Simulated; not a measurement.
# Simulated STM of Fe monolayer on Cr(110), started antiferromagnetic, part 3 of 4

What would an STM show on Fe monolayer on Cr(110), started antiferromagnetic at several biases?

Plane-wave DFT, PBE, built-in PAW (the session's first sound run).

So far, work function, upper face (eV): step 2 (relaxing the slab) 4.68.

In doubt: warnings of the run leave room for a lower electronic state (steps 3, 4), so energies may not be the lowest and differences between runs may mislead.

## (3) Band densities for the images (continued)

Level of this step: plane-wave DFT, PBE, built-in PAW; Tersoff-Hamann images.

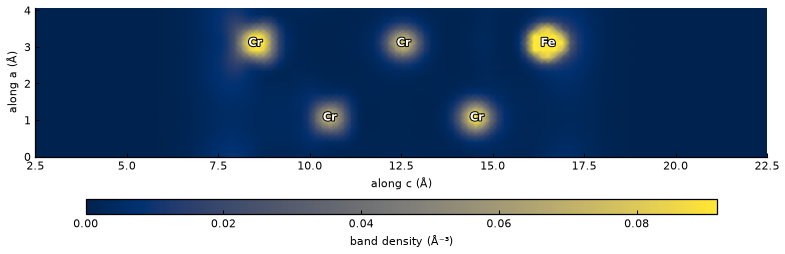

Band density in the ca plane at fractional y = 0.000, with atoms of Cr and Fe within 0.2 Å of it. The map starts off the cell's origin, so that atoms lie inside it. The far vacuum is left out of the map.

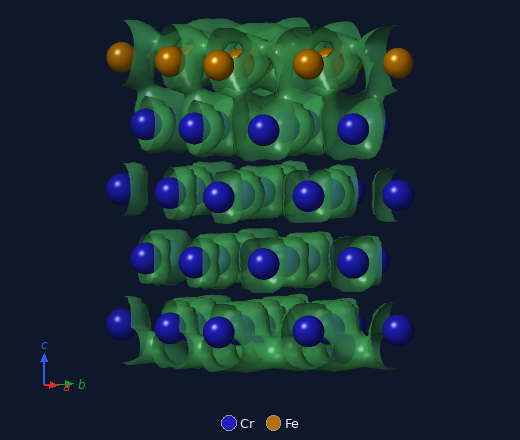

Surface of band density = 0.006 Å⁻³, which holds about 70 % of the integral of its size. 2×2×1 cells are drawn.

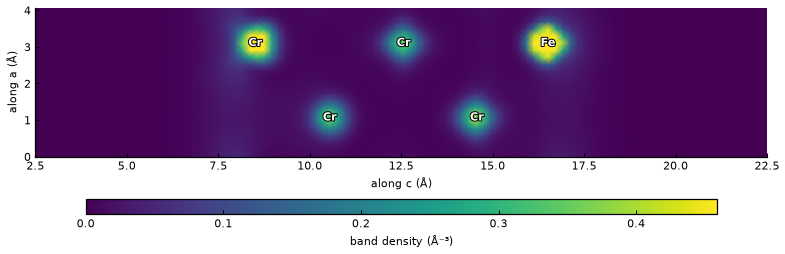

Band density in the ca plane at fractional y = 0.000, with atoms of Cr and Fe within 0.2 Å of it. The map starts off the cell's origin, so that atoms lie inside it. The far vacuum is left out of the map.

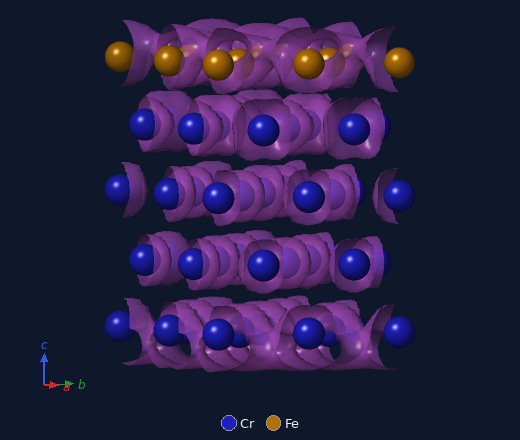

Surface of band density = 0.029 Å⁻³, which holds about 70 % of the integral of its size. 2×2×1 cells are drawn.

By hand: a state at energy E under a flat barrier decays with κ = 0.512 √(barrier in eV) Å⁻¹. For the window at +0.1 V the mean barrier is 4.68 − (+0.05) = 4.63 eV, so κ = 1.10 Å⁻¹ for states at the zone centre; the fit gives 1.06 Å⁻¹. It is smaller, as where the barrier has not reached its full height so near the surface.

Over the biases and setpoints the corrugation runs from 0.010 to 0.062 Å.

## (4) Another functional: hamiltonian.xc = "r2scan"

This step: plane-wave DFT, r2SCAN, built-in PAW; Tersoff-Hamann images, but for the change named below.

The geometry is kept and the functional is r2SCAN; other changes against the main runs: but for the change named below files and cutoff 420 → 500.

Contents of input.yaml:

```yaml
crystal:
  lattice:
    - [4.0729350596, 0.0, 0.0]
    - [0.0, 2.88, 0.0]
    - [0.0, 0.0, 25.084336568]
  atoms:
    - { symbol: Cr, position: [0.0, 0.0, 0.338856879] }
    - { symbol: Cr, position: [0.5, 0.5, 0.338856879] }
    - { symbol: Cr, position: [0.0, 0.5, 0.4200417062] }
    - { symbol: Cr, position: [0.5, 0.0, 0.4200417062] }
    - { symbol: Cr, position: [0.0, 0.0, 0.5005178864] }
    - { symbol: Cr, position: [0.5, 0.5, 0.500150776] }
    - { symbol: Cr, position: [0.0, 0.5, 0.5800066209] }
    - { symbol: Cr, position: [0.5, 0.0, 0.5803195408] }
    - { symbol: Fe, position: [0.0, 0.0, 0.6581144109], spin: 3.0 }
    - { symbol: Fe, position: [0.5, 0.5, 0.6564732878], spin: -3.0 }
magnetization:
  spin_polarized: true
kpoints:
  mp_grid: { grid: [16, 20, 1] }
hamiltonian:
  xc: r2scan
scf:
  occupations: { method: fermi_dirac, width: 0.05 }
  convergence: { dr2_threshold: 1.0e-09 }
  n_extra_bands: 22
efield:
  axis: 3
  dipole_correction: true
  ramp_position: 0.97
  ramp_width: 0.06
output:
  band_densities: [{ e_range: [-0.5, 0] }, { e_range: [0, 0.5] }]
  write_potential: true
  write_density: true
  volumetric_format: npy
```

Started as:

```bash
> dft run input.yaml --threads 8 --pin off --max-ram 12288MiB --backend cpu --events-out ev --progress --plain --runs-dir out
```

Numbers of over 12 decimals in the logs are rounded to 6 here.

Log:

```text
[...]
Crystal: 10 atoms, lattice volume = 294.241 Å³
Basis set: ecut = 500 eV, 7475 PW (Γ), exchange–correlation on 120×96×768 points (64 copies of the dense FFT grid, shifted against one another)
Bands: 94, of which v1, the nominal top of the filled ones, is band 72 counted from 1 (71 counted from 0)
Symmetry: 4 space group operations
k-points: 99 of 320
[...]
Starting moments: Σ|m| = 6 μB on 2 of 10 sites
[...]
SCF iter   1: F=—  HF=-36041.519777 eV  |F-HF|=—  |Δ(HF+E_count)|=         —  Δρ=6.79e-2 (↑6.77e-2 ↓6.79e-2)  dr2=6.17e1  dr2_τ=1.86e-1  dr2_m=1.65e-1  M=0.074 μB ∫|m|=6.236 μB  β_m=0.30  ethr=3.10e-3  p=-0.000 e·Å  D=-8.83e-7 V/Å  ΔV_dip=0.00 eV  dr2_dipole=5.31e0  V_vac-E_F(+/−)=6.75/6.75 eV  ⟨swp⟩=7.2  Hψ=83345  notcnv=0  defer=87
[...]
SCF iter  27: F=-36028.160842 eV  HF=-36028.160842 eV  |F-HF|=7.79e-10  |Δ(HF+E_count)|=  3.71e-10  Δρ=2.67e-7 (↑2.57e-7 ↓2.67e-7)  dr2=4.08e-10  dr2_τ=6.00e-12  dr2_m=1.42e-10  M=0.074 μB ∫|m|=25.276 μB  ethr=1.00e-12  p=-0.001 e·Å  D=-4.47e-4 V/Å  ΔV_dip=0.01 eV  dr2_dipole=1.66e-10  V_vac-E_F(+/−)=4.81/4.80 eV  ⟨swp⟩=11.5  Hψ=78751  notcnv=0
SCF 1 converged in 27 iterations: F = -36028.160842 eV  dr2 = 4.08e-10
[...]
Symmetry: 2 space group operations
k-points: 99 of 320 (time reversal used)
[...]
SCF iter   4: F=—  HF=-36028.160842 eV  |F-HF|=—  |Δ(HF+E_count)|=   4.76e-8  Δρ=2.66e-6 (↑2.53e-6 ↓2.66e-6)  dr2=3.83e-7  dr2_τ=1.01e-9  dr2_m=7.18e-9  M=0.074 μB ∫|m|=25.276 μB  β_m=1.20  ethr=1.00e-12  p=-0.001 e·Å  D=-4.49e-4 V/Å  ΔV_dip=0.01 eV  dr2_dipole=1.76e-7  V_vac-E_F(+/−)=4.81/4.80 eV  ⟨swp⟩=1.0  Hψ=58360  notcnv=0  κ⁻¹=3.2e-3(r=2)
WARN: an SCF from ferrimagnetic starting moments (2.92, -2.92, -2.29, 2.28, 2.14, -2.14, -2.05, 2.04, -3.00, -3.00 Bohr magnetons, atom by atom) was not made, by what the run has read of turns of its moments that order reads lower: the deck asks for what bars it, or types moments that do (magnetization.spin_polarized, in the input reference, names some of the keys), or the run goes by scf.lower_state_search: light, the default, which as a rule tries one only behind a close that has lost an order of both signs, or on which an open d or half-filled 4f shell of a PAW file has lost a moment that was set nearer to Hund's than to what is left; [rest of the remark cut]
[...]
this state was not tested for a lower state beside it, because the mixer in use, unlike msr1, does not test its closes by its own steps (another_mixer; see scf.mixing.algorithm and scf.lower_state_search)
SCF converged after 27 iterations
Magnetization: 0.0737 μB (72.0368 up, 71.9632 down)
Absolute magnetization: 25.2758 μB (∫|ρ↑−ρ↓|, with the PAW one-centre terms)
[...]
Per-site moments (μB) at R_I (Å): [(2.755126, 1.028838), (-2.755315, 1.028838), (-2.164953, 1.022860), (2.153970, 1.019770), (2.021347, 1.014559), (-2.025929, 1.019770), (-1.927141, 1.003010), (1.908990, 0.986791), (2.805323, 1.003010), (-2.704227, 0.986791)]
Free energy (F): -36028.160842 eV
[...]
Internal energy: -36028.111725 eV  (E = F + TS)
E sigma→0 (E₀):  -36028.136283 eV
Entropy (-TS):   -0.049117 eV (-4.912 meV/atom)
Fermi energy:    4.846769 eV
Dipole field:    D = -0.000433 V/Å  (p = -0.000704 e·Å, saw-weighted, corrected)
Work function:   Φ+ = 4.8135 eV   Φ− = 4.8027 eV
[...]
--- Band table (eV; the first three rows and the last of 198) ---
  k-point 0 ↑: bands = [... 68 lower, 4.3017, 4.3399, 4.6191, 5.3282, 5.4916, 5.6031, 5.7073, 5.9992, ... 18 higher]
  k-point 1 ↑: bands = [... 68 lower, 4.2845, 4.3365, 4.6108, 5.2149, 5.5059, 5.5646, 5.7954, 6.0201, ... 18 higher]
  k-point 2 ↑: bands = [... 68 lower, 4.2310, 4.3054, 4.6004, 5.0157, 5.4423, 5.5608, 5.9206, 5.9411, ... 18 higher]
  k-point 98 ↓: bands = [... 68 lower, 4.7008, 4.9522, 5.3763, 5.5662, 5.5860, 5.6492, 5.8231, 5.8772, ... 18 higher]
--- Band densities, each state counted as filled ---
  window                                       electrons  max residual (eV)  cut levels
  e_range: [-0.5, 0]                 1.915625 + 1.868750             3.4e-6           0
  e_range: [0, 0.5]                  1.593750 + 1.575000             2.3e-4           0
```

Wall time 21 min (8 threads of Arm Neoverse N1, shared host); peak memory 7.5 GiB; 2.7 h of CPU time.

This step gave:

```
energy at zero smearing   : -36028.1363 eV
total moment              : 0.07368 μB
work function, upper face : 4.814 eV
dipole along the normal   : -7.04e-4 e·Å
decay constant at -0.5 V  : 1.186 Å⁻¹
decay constant at +0.5 V  : 1.117 Å⁻¹
```

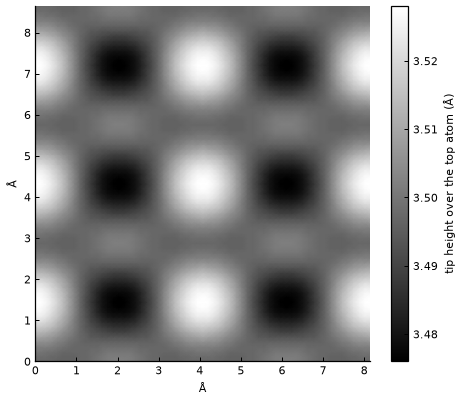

Tip height over the top atom over a1 and a2. Constant current at the density 9.348e-05 e/Å^3, sample bias -0.5 V. The cell is repeated, with its origin at the lower left corner.

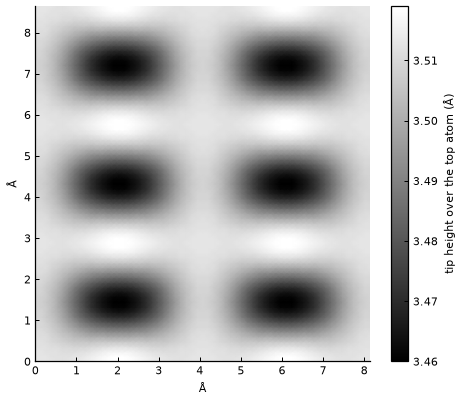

Tip height over the top atom over a1 and a2. Constant current at the density 9.567e-05 e/Å^3, sample bias -0.5 V, tip polarisation 0.4 along the up spin. The cell is repeated, with its origin at the lower left corner.

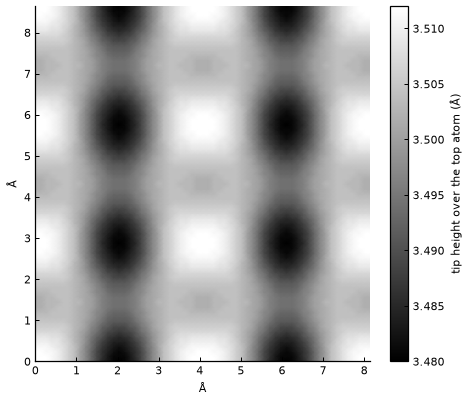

Tip height over the top atom over a1 and a2. Constant current at the density 5.155e-05 e/Å^3, sample bias +0.5 V. The cell is repeated, with its origin at the lower left corner.

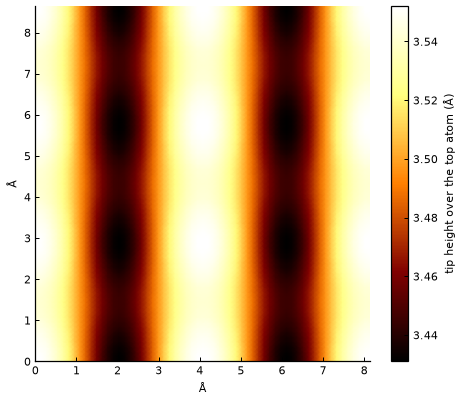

Tip height over the top atom over a1 and a2. Constant current at the density 5.377e-05 e/Å^3, sample bias +0.5 V, tip polarisation 0.4 along the up spin. The cell is repeated, with its origin at the lower left corner.

Site moment by atom:

| atom | site moment (μB) |
| --- | --- |
| Cr1 | 2.76 |
| Cr2 | -2.76 |
| Cr3 | -2.16 |
| Cr4 | 2.15 |
| Cr5 | 2.02 |
| Cr6 | -2.03 |
| Cr7 | -1.93 |
| Cr8 | 1.91 |
| Fe9 | 2.81 |
| Fe10 | -2.70 |

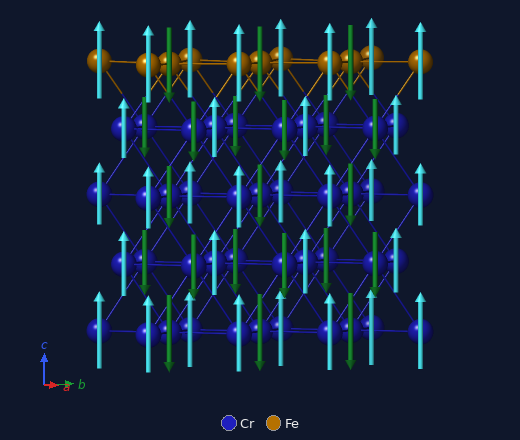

Site moment as arrows, the longest 2.81 μB. Up and down stand for the sign. Arrows give size and sign along the axis of quantisation, drawn up and down the page. The two directions have two colours. 1×3×1 cells are drawn. Some periodic images of atoms are drawn too.

The work function comes to 4.81 eV, +0.14 eV from the first level.

## (5) Another functional: hamiltonian.xc = "lda"

This step: plane-wave DFT, LDA, built-in PAW; Tersoff-Hamann images, but for the change named below.

The geometry is kept and the functional is LDA; other changes against the main runs: but for the change named below files.

input.yaml: that of step 4 with these lines changed.

```diff
@@ -21,3 +21,3 @@
 hamiltonian:
-  xc: r2scan
+  xc: lda
 scf:
```

Log:

```text
[...]
Crystal: 10 atoms, lattice volume = 294.241 Å³
Basis set: ecut = 420 eV, 5775 PW (Γ)
Bands: 94, of which v1, the nominal top of the filled ones, is band 72 counted from 1 (71 counted from 0)
Symmetry: 4 space group operations
k-points: 99 of 320
[...]
Starting moments: Σ|m| = 6 μB on 2 of 10 sites
[...]
SCF iter   1: F=—  HF=-35439.099332 eV  |F-HF|=—  |Δ(HF+E_count)|=         —  Δρ=8.20e-2 (↑7.90e-2 ↓8.20e-2)  dr2=6.90e1  dr2_m=3.76e0  M=1.241 μB ∫|m|=4.154 μB  β_m=0.30  ethr=3.10e-3  p=-0.000 e·Å  D=-1.87e-6 V/Å  ΔV_dip=0.00 eV  dr2_dipole=6.31e0  V_vac-E_F(+/−)=7.14/7.14 eV  ⟨swp⟩=7.6  Hψ=84877  notcnv=0  defer=107
[...]
SCF iter  26: F=-35418.506148 eV  HF=-35418.506148 eV  |F-HF|=7.28e-12  |Δ(HF+E_count)|=   2.52e-8  Δρ=9.99e-8 (↑6.55e-8 ↓9.99e-8)  dr2=1.08e-10  dr2_m=2.68e-12  M=4.009 μB ∫|m|=8.996 μB  ethr=1.00e-12  p=0.010 e·Å  D=6.45e-3 V/Å  ΔV_dip=-0.16 eV  dr2_dipole=4.21e-12  V_vac-E_F(+/−)=4.99/5.15 eV  ⟨swp⟩=1.1  Hψ=42763  notcnv=0
SCF 1 converged in 26 iterations: F = -35418.506148 eV  dr2 = 1.08e-10
[...]
SCF converged after 26 iterations
Magnetization: 4.0091 μB (74.0046 up, 69.9954 down)
Absolute magnetization: 9.0131 μB (∫|ρ↑−ρ↓|, with the PAW one-centre terms)
[...]
Per-site moments (μB) at R_I (Å): [(1.152442, 1.028838), (-1.155830, 1.028838), (-0.511305, 1.022860), (0.514850, 1.019770), (0.300451, 1.014559), (-0.257010, 1.019770), (-0.243073, 1.003010), (-0.00820917, 0.986791), (2.204542, 1.003010), (1.994588, 0.986791)]
Free energy (F): -35418.506148 eV
[...]
Internal energy: -35418.415062 eV  (E = F + TS)
E sigma→0 (E₀):  -35418.460605 eV
Entropy (-TS):   -0.091086 eV (-9.109 meV/atom)
Fermi energy:    4.456691 eV
Dipole field:    D = 0.006447 V/Å  (p = 0.010484 e·Å, saw-weighted, corrected)
Work function:   Φ+ = 4.9856 eV   Φ− = 5.1474 eV
[...]
--- Band table (eV; the first three rows and the last of 198) ---
  k-point 0 ↑: bands = [... 68 lower, 3.7200, 3.8288, 3.9030, 4.5304, 4.5840, 4.6401, 4.8167, 4.9998, ... 18 higher]
  k-point 1 ↑: bands = [... 68 lower, 3.6961, 3.7671, 3.9816, 4.3750, 4.4789, 4.7679, 4.7720, 5.0437, ... 18 higher]
  k-point 2 ↑: bands = [... 68 lower, 3.6449, 3.7601, 3.9893, 4.0801, 4.4547, 4.6263, 4.8356, 4.9045, ... 18 higher]
  k-point 98 ↓: bands = [... 68 lower, 5.2652, 5.3285, 5.3645, 5.3667, 5.4098, 5.4496, 5.4598, 5.5021, ... 18 higher]
--- Band densities, each state counted as filled ---
  window                                       electrons  max residual (eV)  cut levels
  e_range: [-0.5, 0]                 2.365625 + 2.568750             3.8e-6           0
  e_range: [0, 0.5]                  3.253125 + 3.425000             2.2e-4           0
```

Run time: 9.2 min. Hardware: 8 threads; peak memory 5.5 GiB.

Numbers from this step:

- energy at zero smearing: -35418.4606 eV
- total moment: 4.009 μB
- work function, upper face: 4.986 eV
- work function, lower face: 5.147 eV
- dipole along the normal: 0.01048 e·Å
- decay constant at -0.5 V: 1.196 Å⁻¹
- decay constant at +0.5 V: 1.140 Å⁻¹
- step between the vacuum levels: -0.1617 eV

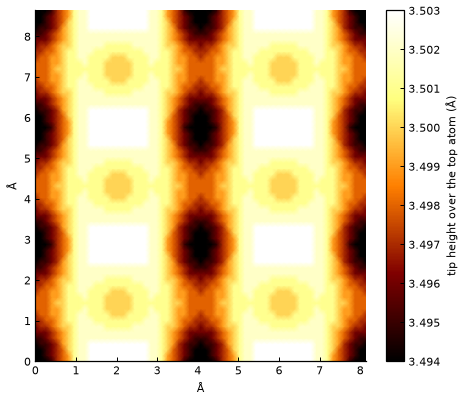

Tip height over the top atom over a1 and a2. Constant current at the density 9.539e-05 e/Å^3, sample bias -0.5 V. The cell is repeated, with its origin at the lower left corner.

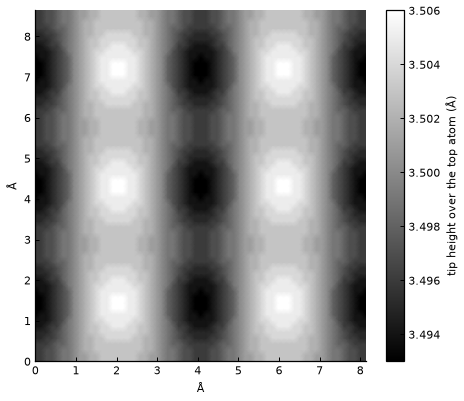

Tip height over the top atom over a1 and a2. Constant current at the density 8.633e-05 e/Å^3, sample bias -0.5 V, tip polarisation 0.4 along the up spin. The cell is repeated, with its origin at the lower left corner.

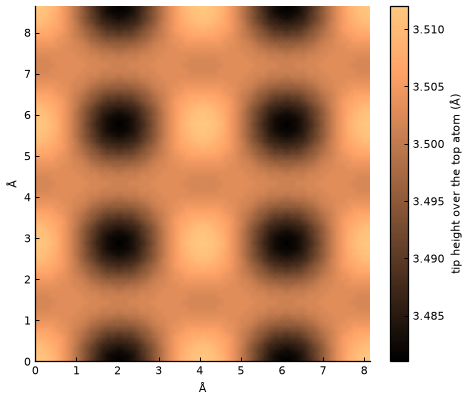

Tip height over the top atom over a1 and a2. Constant current at the density 1.485e-04 e/Å^3, sample bias +0.5 V. The cell is repeated, with its origin at the lower left corner.

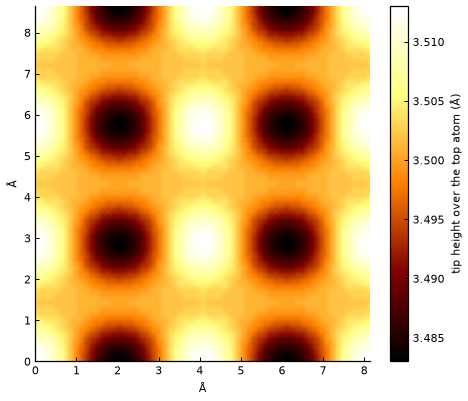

Tip height over the top atom over a1 and a2. Constant current at the density 1.403e-04 e/Å^3, sample bias +0.5 V, tip polarisation 0.4 along the up spin. The cell is repeated, with its origin at the lower left corner.

Site moment by atom:

| atom | site moment (μB) |
| --- | --- |
| Cr1 | 1.15 |
| Cr2 | -1.16 |
| Cr3 | -0.51 |
| Cr4 | 0.51 |
| Cr5 | 0.30 |
| Cr6 | -0.26 |
| Cr7 | -0.24 |
| Cr8 | -0.01 |
| Fe9 | 2.20 |
| Fe10 | 1.99 |

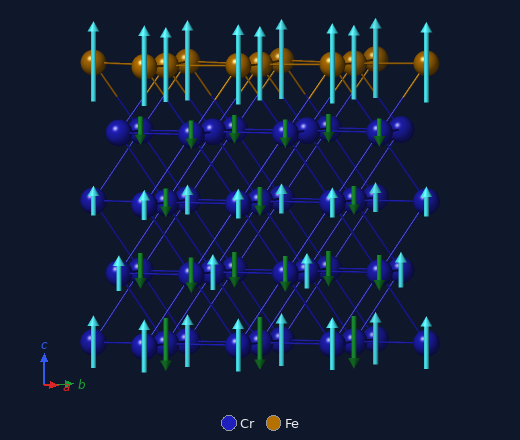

Site moment as arrows, the longest 2.20 μB. Up and down stand for the sign. Arrows give size and sign along the axis of quantisation, drawn up and down the page. Each arrow also spans its atom, so small moments look longer than they are. The two directions have two colours. 1×3×1 cells are drawn. Some periodic images of atoms are drawn too.

The work function comes to 4.99 eV, +0.31 eV from the first level.

(Continued in part 4 of 4.)

[Logs are printed without paths, hosts, clocks, repeated set-up lines and the standing remarks that a program may print on its own settings, such as how far it seeks lower states.]

[Hosts, paths, dates, database ids (printed as entryN), source tags and the programs' standing remarks are cut or masked in the printed files.]
